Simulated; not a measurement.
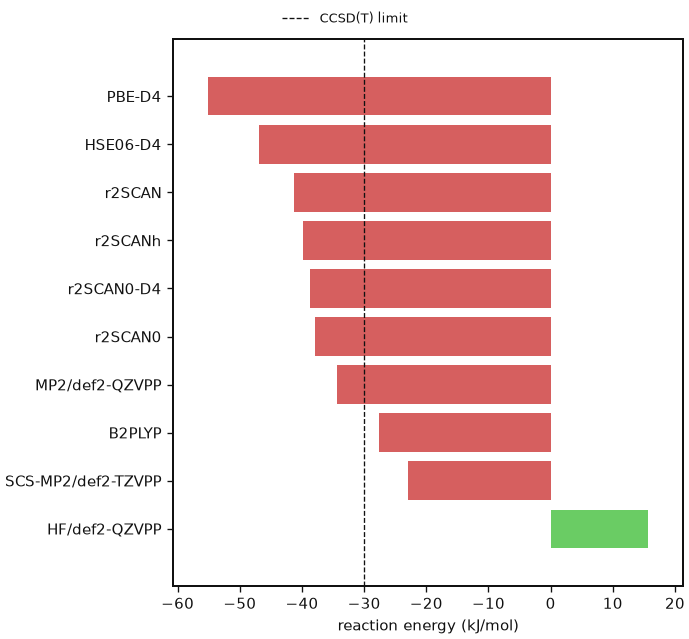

Electronic reaction energy of BSiH₄Cl (B[SiH2]Cl) + CH₇BSSi (B[SiH2]CS) → BSi₂H₆Cl (B[SiH2][SiH2]Cl) + CH₅BS (BCS) (SMILES in brackets) at several levels (functionals in def2-TZVPP unless a basis is named), isolated molecules at PBE0-D4 triple-zeta geometries, minima by their frequencies, no zero-point or thermal terms. The line is frozen-core CCSD(T) at the basis limit (MP2 extrapolated from triple and quadruple zeta, plus CCSD(T) less MP2 in a smaller set). B2PLYP holds a correlation term that converges slowly with the basis, so part of the distance to the limit is basis error. No dispersion term is added to r2SCAN, r2SCANh, r2SCAN0 and B2PLYP. The distance of MP2/def2-QZVPP and SCS-MP2/def2-TZVPP to the limit includes basis error.

Question: Which level comes closest to the line (CCSD(T) limit), and which misses most?

Answer: Closest B2PLYP (−27.6 kJ/mol), against −30.0 kJ/mol; farthest HF/def2-QZVPP (15.7 kJ/mol).

Question: What range do the values span, the line included?

Answer: From −55.0 kJ/mol (PBE-D4) to 15.7 kJ/mol (HF/def2-QZVPP).

Note: one conformer of each flexible molecule.
